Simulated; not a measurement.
**Yttrium, beta-Sn type under PBE: ground state and equation of state**

The plan for yttrium in the beta-Sn type structure: relax it, solve it on a dense k-mesh, then scale the cell to 7 volumes from 88 to 112 % of the relaxed one and try a fit of the equation of state. The start is ferromagnetic. The k-meshes are 10×10×7 for the relaxation; 19×19×9 for the dense run; 13×13×6 for the volumes.

Method: DFT PBE, plane waves (420 eV) with PAW, scalar-relativistic.

## 1. The system as given

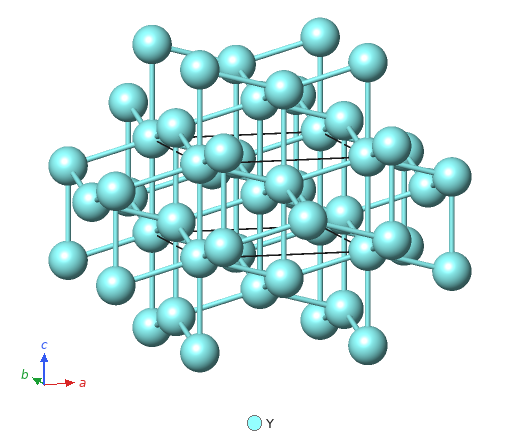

Start, viewed slightly off an axis; yttrium teal. The conventional cell is drawn; the run uses a primitive one. Any atoms on the faces are drawn again on the opposite ones, and bonded neighbours outside are added.

Coordinates:

```
Y
1.0
    -3.16625    3.16625    1.72877
     3.16625   -3.16625    1.72877
     3.16625    3.16625   -1.72877
Y
2
Direct
  0.00000 0.00000 0.00000
  0.75000 0.25000 0.50000
```

The atoms start with moments of +1 ×2 μB.

## 2. Relaxation of the cell

input.yaml

```yaml
crystal:
  lattice:
    - [-3.166246263, 3.166246263, 1.7287704596]
    - [3.166246263, -3.166246263, 1.7287704596]
    - [3.166246263, 3.166246263, -1.7287704596]
  atoms:
    - { symbol: "Y", position: [0.0, 0.0, 0.0], spin: 1.0 }
    - { symbol: "Y", position: [0.75, 0.25, 0.5], spin: 1.0 }
hamiltonian:
  xc: pbe
  pseudopotentials:
    kind: paw
    paw:
      "Y": "pseudopotentials/Y.paw"
basis:
  ecutwfc: 420
  fft_grid_basis: typed
kpoints:
  mp_grid: { grid: [10, 10, 7], shift: [0, 0, 0] }
magnetization:
  spin_polarized: true
scf:
  occupations: { method: fermi_dirac, width: 0.05 }
relax:
  max_steps: 60
  f_tol: 0.01
  cell: {}
```

On the command line:

```console
> dft run input.yaml --threads 2 --pin off --max-ram 6144MiB --backend cpu --events-out ev --progress --plain --runs-dir out
```

Log:

```text
Warning: crystal.symmetry: narrowed to the stabiliser of the k-point mesh — unitary ops 16 → 4; excluded 12 operations that carry a point of the 10×10×7 mesh (shift [0, 0, 0]) off the mesh (the run samples exactly the mesh kpoints.mp_grid names, as under crystal.symmetry.detect: false, and its converged state has the mesh's symmetry, not the crystal's; ε∞, the Born charges and the force constants of a linear response (`dielectric:` by the response, `phonons.method: dfpt`) are averaged over those of the crystal's operations that the state keeps within a tolerance, where `mesh_tensors`, `unaveraged_element` or `gamma_mean_max_change_ev_ang2` stands beside them; a row that `dielectric.field_direction` solves alone is averaged likewise, with nothing beside; a Γ-centred mesh of equal divisions is mapped onto itself by every operation and keeps the whole group, as does a half-shifted one under kpoints.further_shifts: images)
Warning: RAYON_NUM_THREADS=2 ignored (pool sized by the plan → 2); use --threads N
Engine: dft, aarch64-unknown-linux-gnu
Pseudopotentials: kind: paw
Pseudopotential: Y, paw, valence charge 11, recommended cutoff 420 eV (normal), <dir>
Functional definition: PBE
  parameter kappa = 0.804
  parameter beta = 0.06672455060314922
  exchange = pbe_x(kappa = kappa, mu = beta*pi^2/3)
  correlation = pbe_c(beta = beta)
Crystal: 2 atoms, lattice volume = 69.324 Å³
Basis set: ecut = 420 eV, 1333 PW (Γ), exchange–correlation on 72×72×72 points (8 copies of the dense FFT grid, shifted against one another)
Bands: 16, of which v1, the nominal top of the filled ones, is band 11 counted from 1 (10 counted from 0)
Symmetry: 4 space group operations
k-points: 196 of 700
Non-local potential: Y, projectors of the file, l = 0: 3, l = 1: 2, l = 2: 2, l = 3: 1
PAW form: soft (Blöchl's): semilocal exchange-correlation on the pseudo side does not see the compensation charge
PAW one-centre angular grid: Y, 590 points (default); XC on 64 Gauss nodes
Initial density: superposition of atomic densities (chi_scale 0.1, normalization cell)
Starting moments: Σ|m| = 2 μB on 2 of 2 sites
Initial wavefunctions: pseudopotential atomic-orbital guess
Functional: x = pbe(κ = 0.804, μ = 0.2195149727645171), c = pbe(β = 0.06672455060314922)
iter 1 solved again at ethr=1.16e-3 eV; its pass at ethr=3.10e-3 eV (dr2=2.55e-1 eV) is discarded
SCF iter   1: F=—  HF=-7696.253578 eV  |F-HF|=—  |Δ(HF+E_count)|=         —  Δρ=1.43e-2 (↑1.43e-2 ↓8.35e-3)  dr2=2.51e-1  dr2_m=5.62e-2  M=1.303 μB ∫|m|=1.303 μB  β_m=0.30  ethr=1.16e-3  ⟨swp⟩=1.0  Hψ=36043  notcnv=0
Mixer restart at iter 1: flushing history
preconditioner: auto → Kerker (q_TF=auto, 2.253 Å⁻¹)  [metal: Δε(μ)=0.003 eV  Ē_g=2.992 eV  σ=0.050 eV  W_gap=0.01  n_scr=16 (ndim 8)  ℏωp=10.9 eV  f_vac=0.000  D(μ)=3.14/eV (n_scr^D=20)]
spin=Collinear: Kerker preconditioning applied to the charge; magnetization (m = ρ↑ − ρ↓) channel mixes plain (no charge-response kernel on spin).
SCF iter   2: F=—  HF=-7696.462895 eV  |F-HF|=—  |Δ(HF+E_count)|=         —  Δρ=1.33e-2 (↑1.33e-2 ↓8.29e-3)  dr2=1.98e-1  dr2_m=5.43e-2  M=0.904 μB ∫|m|=0.904 μB  β_m=0.30  ethr=1.14e-3  ⟨swp⟩=1.0  Hψ=6272  notcnv=0
Mixer restart at iter 2: flushing history
SCF iter   3: F=—  HF=-7696.440915 eV  |F-HF|=—  |Δ(HF+E_count)|=   2.20e-2  Δρ=9.98e-3 (↑9.98e-3 ↓6.23e-3)  dr2=1.27e-1  dr2_m=2.89e-2  M=0.861 μB ∫|m|=0.861 μB  β_m=0.65  ethr=9.01e-4  ⟨swp⟩=1.0  Hψ=6272  notcnv=0
SCF iter   4: F=—  HF=-7696.418451 eV  |F-HF|=—  |Δ(HF+E_count)|=   2.25e-2  Δρ=1.07e-3 (↑1.07e-3 ↓9.93e-4)  dr2=2.16e-3  dr2_m=2.22e-4  M=0.666 μB ∫|m|=0.666 μB  β_m=0.82  ethr=5.79e-4  ⟨swp⟩=2.3  Hψ=10700  notcnv=0
SCF iter   5: F=—  HF=-7696.419268 eV  |F-HF|=—  |Δ(HF+E_count)|=   8.17e-4  Δρ=3.65e-4 (↑3.31e-4 ↓3.65e-4)  dr2=1.13e-4  dr2_m=5.82e-5  M=0.603 μB ∫|m|=0.603 μB  β_m=0.91  ethr=9.81e-6  ⟨swp⟩=2.4  Hψ=8947  notcnv=0
SCF iter   6: F=—  HF=-7696.419684 eV  |F-HF|=—  |Δ(HF+E_count)|=   4.16e-4  Δρ=2.84e-4 (↑2.60e-4 ↓2.84e-4)  dr2=1.72e-5  dr2_m=4.45e-5  M=0.563 μB ∫|m|=0.563 μB  β_m=0.96  ethr=5.14e-7  ⟨swp⟩=2.6  Hψ=10471  notcnv=0
SCF iter   7: F=—  HF=-7696.420033 eV  |F-HF|=—  |Δ(HF+E_count)|=   3.50e-4  Δρ=2.19e-4 (↑2.01e-4 ↓2.19e-4)  dr2=8.06e-6  dr2_m=2.70e-5  M=0.513 μB ∫|m|=0.513 μB  β_m=0.98  ethr=7.82e-8  ⟨swp⟩=2.1  Hψ=10990  notcnv=0
SCF iter   8: F=—  HF=-7696.420442 eV  |F-HF|=—  |Δ(HF+E_count)|=   4.09e-4  Δρ=9.05e-5 (↑8.64e-5 ↓9.05e-5)  dr2=8.24e-7  dr2_m=4.76e-6  M=0.392 μB ∫|m|=0.392 μB  β_m=0.99  ethr=3.66e-8  ⟨swp⟩=3.6  Hψ=15132  notcnv=0
SCF iter   9: F=—  HF=-7696.420495 eV  |F-HF|=—  |Δ(HF+E_count)|=   5.29e-5  Δρ=6.24e-5 (↑6.24e-5 ↓5.77e-5)  dr2=2.87e-7  dr2_m=2.24e-6  M=0.354 μB ∫|m|=0.354 μB  β_m=0.99  ethr=3.75e-9  ⟨swp⟩=3.9  Hψ=15491  notcnv=0
SCF iter  10: F=—  HF=-7696.420532 eV  |F-HF|=—  |Δ(HF+E_count)|=   3.68e-5  Δρ=3.48e-5 (↑3.48e-5 ↓3.43e-5)  dr2=8.93e-8  dr2_m=7.37e-7  M=0.304 μB ∫|m|=0.304 μB  β_m=1.00  ethr=1.30e-9  ⟨swp⟩=3.2  Hψ=15796  notcnv=0
SCF iter  11: F=—  HF=-7696.420542 eV  |F-HF|=—  |Δ(HF+E_count)|=   1.05e-5  Δρ=1.71e-5 (↑1.27e-5 ↓1.71e-5)  dr2=8.95e-8  dr2_m=1.23e-7  M=0.257 μB ∫|m|=0.257 μB  β_m=1.00  ethr=4.06e-10  ⟨swp⟩=4.0  Hψ=16927  notcnv=0
SCF iter  12: F=—  HF=-7696.420544 eV  |F-HF|=—  |Δ(HF+E_count)|=   2.18e-6  Δρ=6.86e-6 (↑6.11e-6 ↓6.86e-6)  dr2=8.73e-8  dr2_m=1.45e-8  M=0.265 μB ∫|m|=0.265 μB  β_m=1.00  ethr=4.06e-10  ⟨swp⟩=3.2  Hψ=12804  notcnv=0
SCF iter  13: F=—  HF=-7696.420545 eV  |F-HF|=—  |Δ(HF+E_count)|=   3.63e-7  Δρ=2.84e-6 (↑2.84e-6 ↓2.36e-6)  dr2=5.84e-9  dr2_m=3.48e-9  M=0.270 μB ∫|m|=0.270 μB  β_m=1.00  ethr=3.97e-10  ⟨swp⟩=2.5  Hψ=11383  notcnv=0
SCF iter  14: F=—  HF=-7696.420545 eV  |F-HF|=—  |Δ(HF+E_count)|=   9.57e-8  Δρ=7.59e-7 (↑7.41e-7 ↓7.59e-7)  dr2=1.26e-9  dr2_m=1.84e-10  M=0.273 μB ∫|m|=0.273 μB  β_m=1.00  ethr=2.65e-11  ⟨swp⟩=4.0  Hψ=15464  notcnv=0
SCF iter  15: F=-7696.420545 eV  HF=-7696.420545 eV  |F-HF|=1.27e-11  |Δ(HF+E_count)|=   6.05e-9  Δρ=9.26e-8 (↑5.56e-8 ↓9.26e-8)  dr2=8.45e-12  dr2_m=1.53e-12  M=0.274 μB ∫|m|=0.274 μB  ethr=5.75e-12  ⟨swp⟩=1.0  Hψ=20355  notcnv=0
SCF 1 converged in 15 iterations: F = -7696.420545 eV  dr2 = 8.45e-12
relax step   1: F+E_penalty+E_count = -7696.42054475 eV  Δ(F+E_penalty+E_count) = +0.000e0 eV  max|allowed force component| = 2.278e-3 eV/Å  Δτ_max = 0.0000 Å  P = -1.501 GPa  Ω = 69.324 Å³  (15 SCF iters, dr2 threshold 1.00e-7 eV, accepted)
[... from here on, the SCF cycles and remarks between the steps are left out ...]
relax step   2: F+E_penalty+E_count = -7696.43690954 eV  Δ(F+E_penalty+E_count) = -1.636e-2 eV  max|allowed force component| = 9.621e-4 eV/Å  Δτ_max = 0.0006 Å  P = -0.252 GPa  Ω = 66.414 Å³  energy of the carried Pulay correction = +5.928e-5 eV  (16 SCF iters, dr2 threshold 2.00e-7 eV, accepted)
relax step   3: F+E_penalty+E_count = -7696.43768284 eV  Δ(F+E_penalty+E_count) = -7.733e-4 eV  max|allowed force component| = 8.162e-4 eV/Å  Δτ_max = 0.0005 Å  P = +0.022 GPa  Ω = 65.788 Å³  energy of the carried Pulay correction = +7.228e-5 eV  (17 SCF iters, dr2 threshold 2.00e-7 eV, accepted)
relax step   4: F+E_penalty+E_count = -7696.43790342 eV  Δ(F+E_penalty+E_count) = -2.206e-4 eV  max|allowed force component| = 1.530e-3 eV/Å  Δτ_max = 0.0006 Å  P = +0.036 GPa  Ω = 65.740 Å³  energy of the carried Pulay correction = +7.320e-5 eV  (9 SCF iters, dr2 threshold 2.57e-8 eV, accepted)
relax step   5: F+E_penalty+E_count = -7696.45155082 eV  Δ(F+E_penalty+E_count) = -1.365e-2 eV  max|allowed force component| = 5.153e-4 eV/Å  Δτ_max = 0.0042 Å  P = +0.313 GPa  Ω = 65.171 Å³  energy of the carried Pulay correction = +8.529e-5 eV  (13 SCF iters, dr2 threshold 1.11e-7 eV, accepted)
relax step   6: F+E_penalty+E_count = -7696.53614069 eV  Δ(F+E_penalty+E_count) = -8.459e-2 eV  max|allowed force component| = 8.296e-3 eV/Å  Δτ_max = 0.0037 Å  P = +0.726 GPa  Ω = 64.402 Å³  energy of the carried Pulay correction = +1.020e-4 eV  (9 SCF iters, dr2 threshold 2.00e-7 eV, accepted)
relax step   7: F+E_penalty+E_count = -7696.68430639 eV  Δ(F+E_penalty+E_count) = -1.482e-1 eV  max|allowed force component| = 9.837e-3 eV/Å  Δτ_max = 0.0042 Å  P = +0.534 GPa  Ω = 64.547 Å³  energy of the carried Pulay correction = +9.930e-5 eV  (10 SCF iters, dr2 threshold 2.00e-7 eV, accepted)
relax step   8: F+E_penalty+E_count = -7696.86530679 eV  Δ(F+E_penalty+E_count) = -1.810e-1 eV  max|allowed force component| = 1.597e-2 eV/Å  Δτ_max = 0.0050 Å  P = +0.599 GPa  Ω = 64.104 Å³  energy of the carried Pulay correction = +1.095e-4 eV  (9 SCF iters, dr2 threshold 2.00e-7 eV, accepted)
relax step   9: F+E_penalty+E_count = -7697.01909693 eV  Δ(F+E_penalty+E_count) = -1.538e-1 eV  max|allowed force component| = 2.985e-2 eV/Å  Δτ_max = 0.0095 Å  P = +1.113 GPa  Ω = 63.106 Å³  energy of the carried Pulay correction = +1.327e-4 eV  (10 SCF iters, dr2 threshold 2.00e-7 eV, accepted)
relax step  10: F+E_penalty+E_count = -7697.10815467 eV  Δ(F+E_penalty+E_count) = -8.906e-2 eV  max|allowed force component| = 5.944e-2 eV/Å  Δτ_max = 0.0555 Å  P = +1.065 GPa  Ω = 63.188 Å³  energy of the carried Pulay correction = +1.314e-4 eV  (10 SCF iters, dr2 threshold 2.00e-7 eV, accepted)
relax step  11: F+E_penalty+E_count = -7697.18560902 eV  Δ(F+E_penalty+E_count) = -7.745e-2 eV  max|allowed force component| = 8.006e-2 eV/Å  Δτ_max = 0.0562 Å  P = +0.850 GPa  Ω = 63.597 Å³  energy of the carried Pulay correction = +1.226e-4 eV  (10 SCF iters, dr2 threshold 2.00e-7 eV, accepted)
relax step  12: F+E_penalty+E_count = -7697.25277209 eV  Δ(F+E_penalty+E_count) = -6.716e-2 eV  max|allowed force component| = 5.873e-2 eV/Å  Δτ_max = 0.0834 Å  P = +0.634 GPa  Ω = 64.056 Å³  energy of the carried Pulay correction = +1.121e-4 eV  (10 SCF iters, dr2 threshold 2.00e-7 eV, accepted)
relax step  13: F+E_penalty+E_count = -7697.29555857 eV  Δ(F+E_penalty+E_count) = -4.279e-2 eV  max|allowed force component| = 6.351e-2 eV/Å  Δτ_max = 0.0612 Å  P = +0.167 GPa  Ω = 64.613 Å³  energy of the carried Pulay correction = +9.917e-5 eV  (10 SCF iters, dr2 threshold 2.00e-7 eV, accepted)
relax step  14: F+E_penalty+E_count = -7697.30577485 eV  Δ(F+E_penalty+E_count) = -1.022e-2 eV  max|allowed force component| = 9.011e-3 eV/Å  Δτ_max = 0.0723 Å  P = -0.160 GPa  Ω = 64.915 Å³  energy of the carried Pulay correction = +9.141e-5 eV  (10 SCF iters, dr2 threshold 2.00e-7 eV, accepted)
relax step  15: F+E_penalty+E_count = -7697.30604686 eV  Δ(F+E_penalty+E_count) = -2.720e-4 eV  max|allowed force component| = 3.466e-3 eV/Å  Δτ_max = 0.0036 Å  P = +0.059 GPa  Ω = 64.628 Å³  energy of the carried Pulay correction = +9.809e-5 eV  (9 SCF iters, dr2 threshold 2.00e-7 eV, accepted)
relax step  16: F+E_penalty+E_count = -7697.30608660 eV  Δ(F+E_penalty+E_count) = -3.975e-5 eV  max|allowed force component| = 5.467e-4 eV/Å  Δτ_max = 0.0008 Å  P = -0.013 GPa  Ω = 64.717 Å³  energy of the carried Pulay correction = +9.602e-5 eV  (8 SCF iters, dr2 threshold 4.88e-8 eV, accepted)
relax step  17: F+E_penalty+E_count = -7697.34302665 eV  Δ(F+E_penalty+E_count) = -3.694e-2 eV  max|allowed force component| = 9.566e-4 eV/Å  Δτ_max = 0.0000 Å  P = +0.666 GPa  Ω = 64.717 Å³  stress off target by 1.88e0 GPa  SCF on the basis re-selected at this cell (its energy is not comparable with the rows above)  (7 SCF iters)
relax step  18: F+E_penalty+E_count = -7697.35229167 eV  Δ(F+E_penalty+E_count) = -9.265e-3 eV  max|allowed force component| = 2.028e-4 eV/Å  Δτ_max = 0.0099 Å  P = +0.181 GPa  Ω = 65.450 Å³  energy of the carried Pulay correction = -1.639e-5 eV  (10 SCF iters, dr2 threshold 2.00e-7 eV, accepted)
relax step  19: F+E_penalty+E_count = -7697.35315107 eV  Δ(F+E_penalty+E_count) = -8.594e-4 eV  max|allowed force component| = 4.949e-4 eV/Å  Δτ_max = 0.0036 Å  P = +0.011 GPa  Ω = 65.717 Å³  energy of the carried Pulay correction = -2.229e-5 eV  (9 SCF iters, dr2 threshold 2.00e-7 eV, accepted)
relax step  20: F+E_penalty+E_count = -7697.35316435 eV  Δ(F+E_penalty+E_count) = -1.327e-5 eV  max|allowed force component| = 7.718e-5 eV/Å  Δτ_max = 0.0007 Å  P = +0.004 GPa  Ω = 65.728 Å³  energy of the carried Pulay correction = -2.249e-5 eV  (6 SCF iters, dr2 threshold 7.99e-9 eV, accepted)
relax step  21: F+E_penalty+E_count = -7697.35318438 eV  Δ(F+E_penalty+E_count) = -2.003e-5 eV  max|allowed force component| = 7.877e-5 eV/Å  Δτ_max = 0.0000 Å  P = +0.004 GPa  Ω = 65.728 Å³  stress off target by 6.89e-3 GPa  SCF on the basis re-selected at this cell (its energy is not comparable with the rows above)  (4 SCF iters)
basis re-selected at this cell: Δ(F+E_penalty+E_count) = -2.003e-5 eV, ΔP = -0.000 GPa vs the last step (what re-selecting the basis moved, of the pressure what is left beyond the Pulay correction that the steps carried, after the strain that the cell walked since its last selection, with what the two solves' SCF thresholds leave and, on support functions, any second-order correction that the steps lacked; it is no measure of the basis error at this ecutwfc). The dense FFT grid was sized anew with the basis: this SCF ran on 25×25×48 points, the steps before it on 25×25×45, so part of this shift can come from that change (see relax.cell in the input reference). This SCF's stress stands 6.89e-3 GPa from its target on what of the cell is left free (relax.cell.stress_tol is 5.00e-2 GPa) and its largest allowed force component is 7.88e-5 eV/Å (relax.f_tol is 1.00e-2 eV/Å): within both
SCF converged after 4 iterations
Magnetization: -0.0000 μB (11.0000 up, 11.0000 down)
Absolute magnetization: 0.0000 μB (∫|ρ↑−ρ↓|, with the PAW one-centre terms)
Spin contamination: 0.0000 ħ² per cell (⟨S²⟩ above its minimum at these occupations)
Per-site moments (μB) at R_I (Å): [(-1.3464767147759107e-5, 1.4588625078110098), (-1.3464767147712085e-5, 1.4588625078110098)]
Free energy (F): -7697.353184 eV
Harris-Foulkes:  -7697.353184 eV  (|F-HF|=1.73e-11)
Internal energy: -7697.321987 eV  (E = F + TS)
E sigma→0 (E₀):  -7697.337586 eV
Entropy (-TS):   -0.031197 eV (-15.599 meV/atom)
Fermi energy:    9.322104 eV
--- Per-component energies (eV) ---
  E_band       = -243.934943
  E_kinetic    = 608.820471
  E_local      = -1229.387961  (includes V_loc(G=0)·N_el)
  E_nonlocal   = 100.241405
  E_hartree    = 389.915244
  E_xc         = -345.733078
  E_vxc        = -396.883337  (∫ρ·V_xc dr)
  E_paw        = -5650.717614  (= ΣΔE_a)
  E_vpaw       = -106.556019  (= ΣTr[D̂ρ^β])
  E_aug_tail   = 0.000007  (compensation charges beyond the density's cutoff)
  E_ewald      = -1570.460462
  E_smearing   = -0.031197  (= −TS)
  E_closure    = 0.000000  (closes the sum)
  Σ components = -7697.353184   (vs F -7697.353184, Δ=0.00e0)
--- Forces (eV/Å), atoms counted from 1 ---
  atom   1  Y     -0.00007877     0.00007877     0.00000000
  atom   2  Y      0.00007877    -0.00007877     0.00000000
  max |Σ_I F_I| component: 0.00e0 eV/Å
--- Stress (GPa, compression-positive) ---
        0.005094       0.000702       0.001590
        0.000702       0.005094       0.001590
        0.001590       0.001590       0.002260
  P = ⅓ Tr σ = 0.0041 GPa (0.041 kbar)
--- Relaxed structure (19 steps of the walk, 19 accepted, 2 SCFs on fresh bases) ---
  F+E_penalty+E_count = -7697.35318438 eV   max|allowed force component| = 7.877e-5 eV/Å   (the final SCF, on the basis selected at the relaxed cell)
  cell:  # Å, volume = 65.7284 Å³
    - [-2.4629379046202646, 2.0154969391961512, 1.8009779698902004]
    - [2.0154969391961512, -2.4629379046202646, 1.8009779698902004]
    - [4.400148665919812, 4.400148665919812, -2.620466917552464]
  atoms:
    - { symbol: Y, position: [-0.04173721253800205, 0.04173721253800205, 0.0] }
    - { symbol: Y, position: [0.7917372125380023, 0.208262787461998, 0.5000000000000001] }
```

Wall time 6.1 min (2 threads of Arm Neoverse V1, shared host); peak memory 0.61 GiB.

Relaxation path:

```tsv
step	energy change (meV/atom)	largest force (eV/Å)	pressure (GPa)	volume (Å³/atom)
1	0.00	0.0023	-1.50	34.662
2	-8.18	0.0010	-0.25	33.207
3	-8.57	0.0008	0.02	32.894
4	-8.68	0.0015	0.04	32.870
5	-15.50	0.0005	0.31	32.585
6	-57.80	0.0083	0.73	32.201
7	-131.88	0.0098	0.53	32.274
8	-222.38	0.0160	0.60	32.052
9	-299.28	0.0299	1.11	31.553
10	-343.80	0.0594	1.06	31.594
11	-382.53	0.0801	0.85	31.799
12	-416.11	0.0587	0.63	32.028
13	-437.51	0.0635	0.17	32.307
14	-442.62	0.0090	-0.16	32.457
15	-442.75	0.0035	0.06	32.314
16	-442.77	0.0005	-0.01	32.359
17	-461.24	0.0010	0.67	32.359
18	-465.87	0.0002	0.18	32.725
19	-466.30	0.0005	0.01	32.859
20	-466.31	0.0001	0.00	32.864
21	-466.32	0.0001	0.00	32.864
```

Steps that repeat a cell are solved on a basis chosen anew, so their changes of energy are no gain of the relaxation.

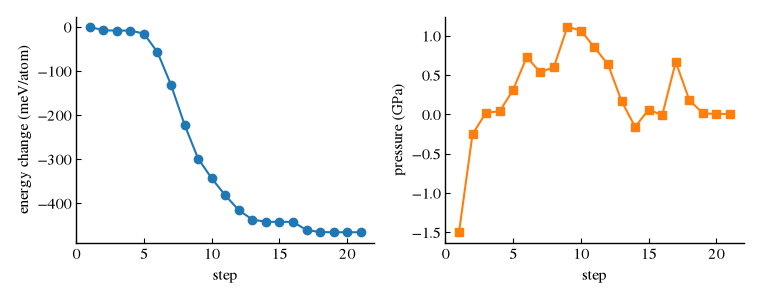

Energy and pressure over the accepted steps.

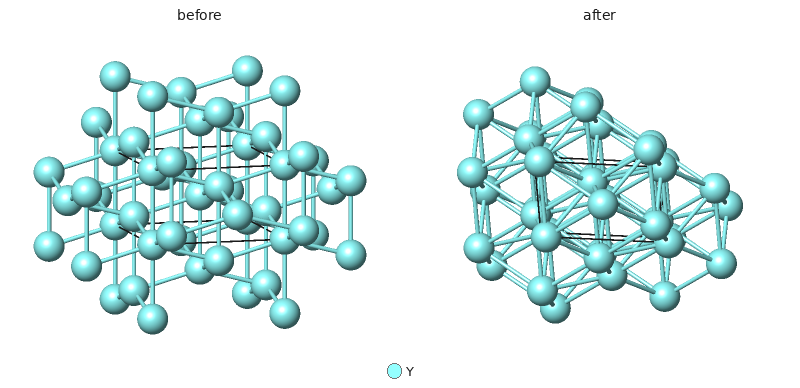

Before and after, at one scale. The cells drawn are those of the first picture.

Changes in the cell that was computed:

|  | before | after | change |
| --- | --- | --- | --- |
| a (Å) | 4.800 | 3.657 | -23.8 % |
| b (Å) | 4.800 | 3.657 | -23.8 % |
| c (Å) | 4.800 | 6.752 | +40.7 % |
| α (°) | 97.45 | 105.72 | +8.5 % |
| β (°) | 97.45 | 105.72 | +8.5 % |
| γ (°) | 137.78 | 119.99 | -12.9 % |
| volume (Å³/atom) | 34.662 | 32.864 | -5.2 % |
| shortest distance (Å) | 3.282 | 3.537 | +7.8 % |
| space group (spins left aside) | I4_1/amd | P6_3/mmc | changed |

(Part 1 of 2 ends here.)
